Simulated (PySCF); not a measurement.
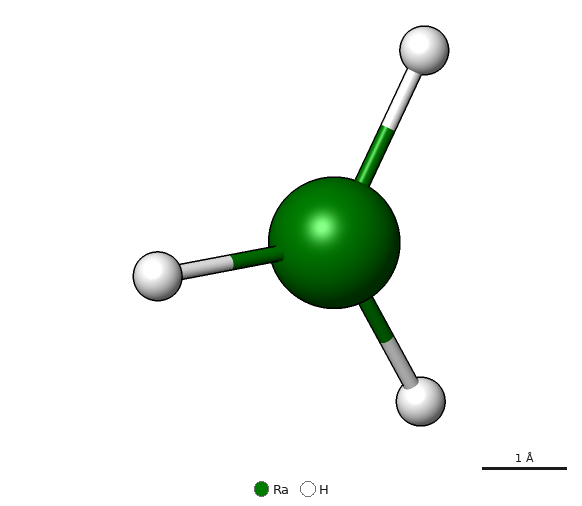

The species has charge −1 and is a spin singlet. The geometry was computed by an optimisation with PBE0/x2c-TZVP (spin-free X2C).

> Count the atoms of each element.

RaH₃⁻, 4 atoms: 1 radium and 3 hydrogen.

> How many sets of symmetry-equivalent atoms are there?

2: 1 Ra, 3 H.

> How many bonds of each kind are drawn?

3 Ra–H. Sticks follow a distance rule.

> Which point group does it belong to?

D3h.

More results for the same structure follow; atom numbers are the same in all pictures, views and colours differ.

## Vibrations

Harmonic vibrations computed with RKS-based PBE0, Ra cc-pVTZ-X2C, H x2c-TZVPall; spin-free X2C-1e, Gaussian nucleus; density fitting (PySCF 2.14.0) at a stationary point of the same level.

> List the wavenumbers.

6 modes: 115, 348, 348, 849, 849, 945 cm⁻¹.

## Thermal motion

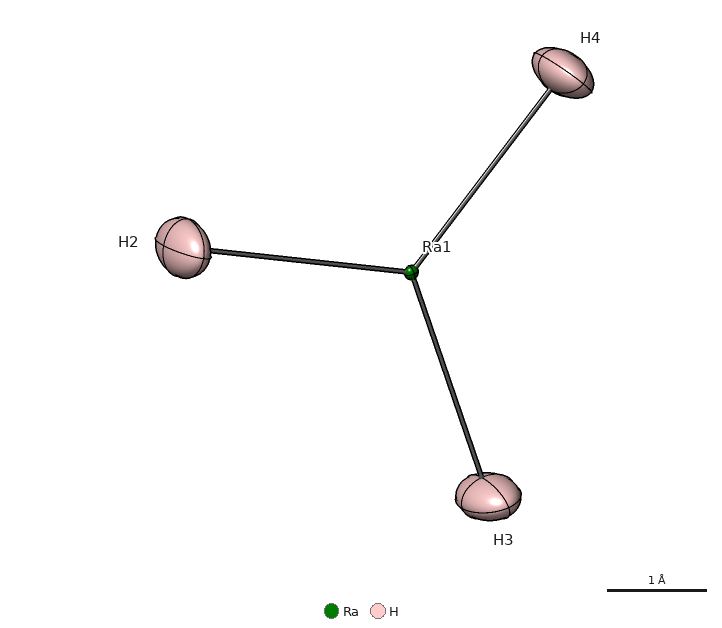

Displacement ellipsoids at the 50 % level, from the internal vibrations of the free molecule (harmonic, no overall translation or rotation; no half-axis is drawn under 0.075 Å). Vibrations computed with RKS-based PBE0, Ra cc-pVTZ-X2C, H x2c-TZVPall; spin-free X2C-1e, Gaussian nucleus; density fitting (PySCF 2.14.0). Temperature: 200 K.

> Which atom has the largest mean-square displacement?

H2, H3, H4, with U_eq = 0.0593 Å².

> Does H3 move more along its bond or across it?

Across it: the root-mean-square amplitude is 0.139 Å along the bond and up to 0.348 Å across, since bending and torsion are softer than stretching.

List U_eq and the three principal root-mean-square amplitudes for each kind of atom.

```json
{"atom": "Ra1", "U_eq (Å²)": "< 0.00001", "rms amplitudes (Å)": "0.001, 0.001, 0.005"}
{"atom": "H2, H3, H4", "U_eq (Å²)": "0.0593", "rms amplitudes (Å)": "0.139, 0.193, 0.348"}
```

## Charges

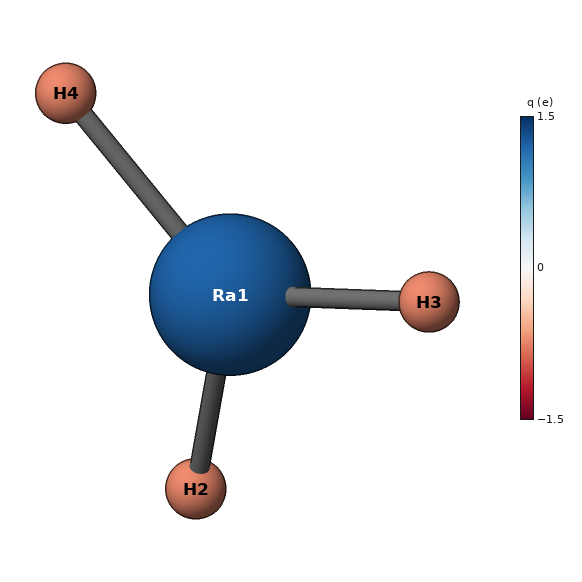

Atoms are coloured by their atomic polar tensor charges. Level of theory: RKS-based PBE0, Ra cc-pVTZ-X2C, H x2c-TZVPall; spin-free X2C-1e, Gaussian nucleus; density fitting (PySCF 2.14.0).

List the atomic polar tensor charges.

```json
{"atom": "Ra1", "value (e)": "1.21"}
{"atom": "H2", "value (e)": "−0.74"}
{"atom": "H3", "value (e)": "−0.74"}
{"atom": "H4", "value (e)": "−0.74"}
```
